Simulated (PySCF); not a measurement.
# Run report: AlF, single-point calculation

The run: single-point calculation of AlF. Method and program: RKS-based B3LYP, Al def2-SVP, F def2-SVP; non-relativistic Hamiltonian; density fitting (PySCF 2.14.0).

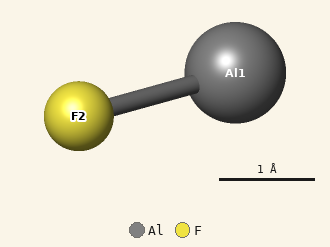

Figure 1. The input geometry (ball-and-stick view, seen at a tilt; atoms are numbered from 1 in the order of the input). Sticks mark near contacts. Bond lengths as drawn: Al–F 2.00 Å.

Input file:
```python
from pyscf import gto, scf, dft
mol = gto.M(atom='''
Al     0.000000     0.000000     0.000000
F      0.000000     0.000000     1.995000''',
    basis={'Al': 'def2-SVP', 'F': 'def2-SVP'},
    charge=0, spin=0)
mf = dft.RKS(mol, xc='B3LYP')
mf.grids.atom_grid = (50, 194)
aux = {'Al': 'def2-universal-JKFIT', 'F': 'def2-universal-JKFIT'}
mf = mf.density_fit(auxbasis=aux)
mf.conv_tol = 1e-08
mf.diis_space = 10
mf.max_cycle = 60
mf.init_guess = 'minao'
mf.verbose = 4
mf.kernel()
```

The script is an equivalent of the set-up of the self-consistent field. The run itself was carried out by a driver, which started from the orbitals of the step before it where there was one and computed the further properties.

Hardware: 2 threads of Arm Neoverse V2, 24 GiB of memory available, shared host.

Launch command:
```bash
OMP_NUM_THREADS=2 python axn.py task.json out
```

Output:
```
init E= -341.953404786343
  HOMO = -0.262680567511751  LUMO = -0.0658621971415614  gap/eV = 5.35570
cycle= 1 E= -342.039859157908  delta_E= -0.0865  |g|= 0.763  |ddm|= 0.884
  HOMO = -0.129226419511087  LUMO = -0.021129673971009  gap/eV = 2.94146
cycle= 2 E= -337.91547258755  delta_E= 4.12  |g|= 4.12  |ddm|= 2.78
  HOMO = -0.264194220193877  LUMO = -0.0689406280116975  gap/eV = 5.31312
cycle= 3 E= -342.157631926074  delta_E= -4.24  |g|= 0.177  |ddm|= 2.37
  HOMO = -0.270651548732204  LUMO = -0.0713743915717684  gap/eV = 5.42261
cycle= 4 E= -342.161441776472  delta_E= -0.00381  |g|= 0.062  |ddm|= 0.145
  HOMO = -0.268500724856394  LUMO = -0.0679529876112426  gap/eV = 5.45718
cycle= 5 E= -342.162397534544  delta_E= -0.000956  |g|= 0.0118  |ddm|= 0.0576
  HOMO = -0.269159561333442  LUMO = -0.0681006876790343  gap/eV = 5.47109
cycle= 6 E= -342.162424837396  delta_E= -2.73e-05  |g|= 0.000704  |ddm|= 0.00778
  HOMO = -0.269169422638956  LUMO = -0.0681148687308025  gap/eV = 5.47097
cycle= 7 E= -342.162424955318  delta_E= -1.18e-07  |g|= 0.000233  |ddm|= 0.000772
  HOMO = -0.269143768661189  LUMO = -0.0681005706587475  gap/eV = 5.47066
cycle= 8 E= -342.162424964525  delta_E= -9.21e-09  |g|= 4.54e-05  |ddm|= 0.000134
  HOMO = -0.2691391331049  LUMO = -0.0681006518214826  gap/eV = 5.47054
```

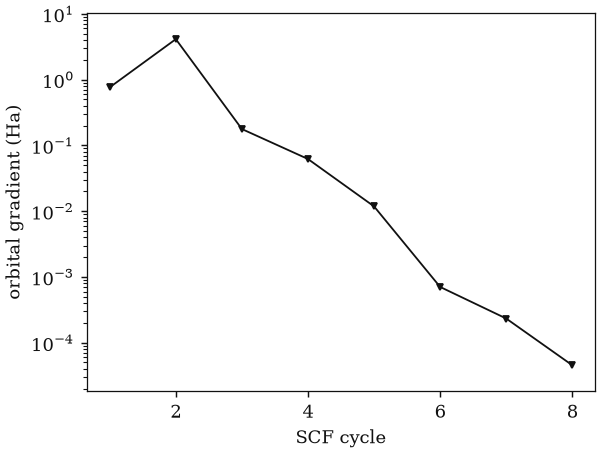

Figure 2. Convergence of the self-consistent field: orbital gradient against the SCF cycle. The residual comes down, with one marked jump up, by a factor of about 5, at step 2.

```
Extra cycle  E= -342.162424963237  delta_E= 1.29e-09  |g|= 9.58e-05  |ddm|= 9.42e-05
converged SCF energy = -342.162424963237
```

Key numbers:

```json
{"quantity": "outcome", "value": "converged"}
{"quantity": "SCF energy", "value": "−342.162425 hartree"}
{"quantity": "peak memory", "value": "0.21 GiB"}
```

Cost: the PySCF run behind this (2 atoms in its input) took 0.4 s of wall time on 2 threads of Arm Neoverse V2. The machine was shared with other jobs.
